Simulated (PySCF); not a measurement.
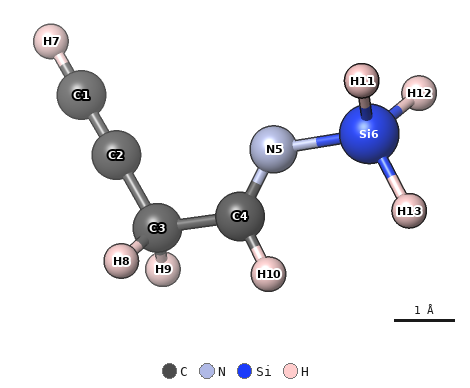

**Figure 1.** The structure (ball-and-stick view, seen at a tilt; atoms are numbered from 1 in the order of the input).

## Two runs on C$_{4}$H$_{7}$NSi

System: C$_{4}$H$_{7}$NSi.
Method of the first run: GIAO PBE0/6-311+G(2d,p) NMR shielding, non-relativistic, gas phase (PySCF 2.14.0).

The geometry comes from this level: PBE0-D3(BJ)/def2-SVP. Text and figures count atoms from 1; the logs count them from 0 in places.

The input, the first run:
```
{"job": {"kind": "nmr", "xc": "PBE0", "basis": "6-311+G(2d,p)", "pop": true}, "charge": 0, "multiplicity": 1}
C     -2.194226     1.535741     0.689835
C     -1.746033     0.416529     0.593134
C     -1.225736    -0.934932     0.475155
C      0.276575    -1.052594     0.392810
N      1.063464    -0.068347     0.413688
Si     2.808709    -0.165047     0.316640
H     -2.583605     2.532981     0.776165
H     -1.564458    -1.553393     1.327376
H     -1.649325    -1.431825    -0.418068
H      0.618930    -2.110426     0.309378
H      3.381379     0.453198     1.546422
H      3.254659     0.609003    -0.877035
H      3.298908    -1.581754     0.200692
```

The first line tells a small driver script what to run in PySCF; the rest is the geometry in Å.

Command:
```bash
OMP_NUM_THREADS=1 python <driver script> task.json out
```

Hardware: 1 CPU thread, shared host.

Output (the first run):
```
coarse grid: 11376 points
cycle   1  E = -500.4216369989  dE =  5.559e-01  |g| = 5.164e-01  |ddm| = 7.507e+00
cycle   2  E = -500.3124488053  dE =  1.092e-01  |g| = 8.615e-01  |ddm| = 1.007e+01
cycle   3  E = -500.4807703271  dE = -1.683e-01  |g| = 1.445e-01  |ddm| = 6.742e+00
cycle   4  E = -500.4852323428  dE = -4.462e-03  |g| = 4.243e-02  |ddm| = 5.216e-01
cycle   5  E = -500.4855175538  dE = -2.852e-04  |g| = 2.709e-02  |ddm| = 1.013e-01
cycle   6  E = -500.4856906841  dE = -1.731e-04  |g| = 4.979e-03  |ddm| = 3.484e-02
cycle   7  E = -500.4856968179  dE = -6.134e-06  |g| = 7.906e-04  |ddm| = 1.682e-02
final grid: 105360 points
cycle   8  E = -500.4815106002  dE = -3.336e-05  |g| = 5.585e-03  |ddm| = 2.647e-01
cycle   9  E = -500.4815076115  dE =  2.989e-06  |g| = 6.595e-03  |ddm| = 4.990e-02
cycle  10  E = -500.4815181055  dE = -1.049e-05  |g| = 1.219e-03  |ddm| = 2.944e-02
cycle  11  E = -500.4815184208  dE = -3.153e-07  |g| = 3.705e-04  |ddm| = 2.275e-03
cycle  12  E = -500.4815184488  dE = -2.802e-08  |g| = 1.212e-04  |ddm| = 5.777e-04
cycle  13  E = -500.4815184518  dE = -2.988e-09  |g| = 5.480e-05  |ddm| = 2.343e-04
cycle  14  E = -500.4815184525  dE = -6.654e-10  |g| = 1.649e-05  |ddm| = 8.897e-05
converged SCF energy = -500.4815184525

GIAO shielding tensors (ppm)
atom      isotropic    diamagn.    paramagn.     s11        s22        s33       span
  0 C      108.200     251.494    -143.294     32.633     43.465    248.501    215.868
  1 C      107.642     239.047    -131.405     14.174     16.031    292.721    278.548
  2 C      151.926     250.848     -98.922    133.637    138.581    183.560     49.923
  3 C       10.295     261.189    -250.894    -92.555      9.713    113.727    206.282
  4 N      -99.979     319.191    -419.170   -432.894   -138.666    271.623    704.517
  5 Si     389.321     876.663    -487.342    330.999    379.269    457.697    126.698
  6 H       29.540      40.914     -11.374     24.522     25.199     38.899     14.377
  7 H       28.084      31.555      -3.471     24.021     27.476     32.754      8.733
  8 H       28.082      32.467      -4.385     24.028     27.474     32.744      8.716
  9 H       22.691      29.816      -7.125     21.176     22.893     24.005      2.829
 10 H       26.294      27.035      -0.741     23.897     25.084     29.901      6.004
 11 H       26.294      27.409      -1.115     23.893     25.086     29.903      6.010
 12 H       26.464      26.296       0.169     24.108     24.769     30.515      6.406
```

For the second run the input was changed thus:
```diff
-"basis": "6-311+G(2d,p)"
+"basis": "6-31G*"
```

Predict how the results change.

The total energy of the second run is 60.5 kcal/mol higher, which measures the change of settings and not a stability. The HOMO goes from −7.29 to −7.02 eV. The LUMO goes from −0.81 to −0.40 eV. The dipole moment goes from 1.86 to 1.80 D. Of all shieldings, the largest change is that of Si6, by +43.8 ppm. Diffuse functions give room to the loosely bound empty orbitals, which lowers the LUMO. The number of SCF iterations is the same. The basis functions go from 212 to 102.

Output (the second run):
```
coarse grid: 11376 points
cycle   1  E = -500.3786734601  dE =  5.772e-01  |g| = 5.006e-01  |ddm| = 3.595e+00
cycle   2  E = -500.2829706936  dE =  9.570e-02  |g| = 8.159e-01  |ddm| = 1.724e+00
cycle   3  E = -500.4388819931  dE = -1.559e-01  |g| = 1.384e-01  |ddm| = 1.173e+00
cycle   4  E = -500.4433893700  dE = -4.507e-03  |g| = 3.743e-02  |ddm| = 1.603e-01
cycle   5  E = -500.4435417727  dE = -1.524e-04  |g| = 2.920e-02  |ddm| = 5.500e-02
cycle   6  E = -500.4437549121  dE = -2.131e-04  |g| = 3.298e-03  |ddm| = 2.707e-02
cycle   7  E = -500.4437575306  dE = -2.619e-06  |g| = 1.050e-03  |ddm| = 4.479e-03
final grid: 105360 points
cycle   8  E = -500.3851142506  dE = -1.890e-05  |g| = 6.094e-03  |ddm| = 2.525e-02
cycle   9  E = -500.3851112360  dE =  3.015e-06  |g| = 7.131e-03  |ddm| = 1.565e-02
cycle  10  E = -500.3851242881  dE = -1.305e-05  |g| = 1.363e-03  |ddm| = 9.116e-03
cycle  11  E = -500.3851247272  dE = -4.391e-07  |g| = 3.031e-04  |ddm| = 1.447e-03
cycle  12  E = -500.3851247473  dE = -2.006e-08  |g| = 1.149e-04  |ddm| = 3.223e-04
cycle  13  E = -500.3851247498  dE = -2.500e-09  |g| = 5.491e-05  |ddm| = 1.449e-04
cycle  14  E = -500.3851247505  dE = -7.233e-10  |g| = 1.093e-05  |ddm| = 5.981e-05
converged SCF energy = -500.3851247505

GIAO shielding tensors (ppm)
atom      isotropic    diamagn.    paramagn.     s11        s22        s33       span
  0 C      123.779     282.234    -158.455     53.712     64.560    253.065    199.353
  1 C      126.087     245.728    -119.640     41.537     44.009    292.716    251.179
  2 C      162.178     256.087     -93.908    146.999    148.463    191.073     44.074
  3 C       30.008     252.889    -222.881    -62.012     26.941    125.095    187.107
  4 N      -64.418     322.027    -386.445   -378.666    -98.354    283.766    662.431
  5 Si     433.087     881.833    -448.746    376.185    430.436    492.642    116.457
  6 H       30.147      31.536      -1.389     25.409     26.028     39.004     13.595
  7 H       28.993      27.900       1.093     25.227     28.346     33.405      8.178
  8 H       28.988      29.356      -0.368     25.233     28.341     33.390      8.157
  9 H       23.779      29.185      -5.406     21.838     24.549     24.950      3.112
 10 H       26.768      28.723      -1.955     24.198     25.508     30.597      6.398
 11 H       26.767      29.408      -2.641     24.194     25.510     30.596      6.402
 12 H       27.000      28.422      -1.422     24.454     25.598     30.948      6.494
```

The two runs side by side:

```csv
quantity,the first run,the second run
outcome,converged,converged
total energy (hartree),−500.481518,−500.385125
HOMO (eV),−7.29,−7.02
LUMO (eV),−0.81,−0.40
dipole moment (D),1.86,1.80
shielding of C1 (ppm),108.2,123.8
shielding of C2 (ppm),107.6,126.1
shielding of C3 (ppm),151.9,162.2
shielding of C4 (ppm),10.3,30.0
shielding of N5 (ppm),−100.0,−64.4
shielding of Si6 (ppm),389.3,433.1
shielding of H10 (ppm),22.7,23.8
SCF iterations,14,14
basis functions,212,102
wall time (shared host),36 s,14 s
```

Hardware used for the timed runs behind this: one thread of Arm Neoverse N1. The machines were shared with other jobs.
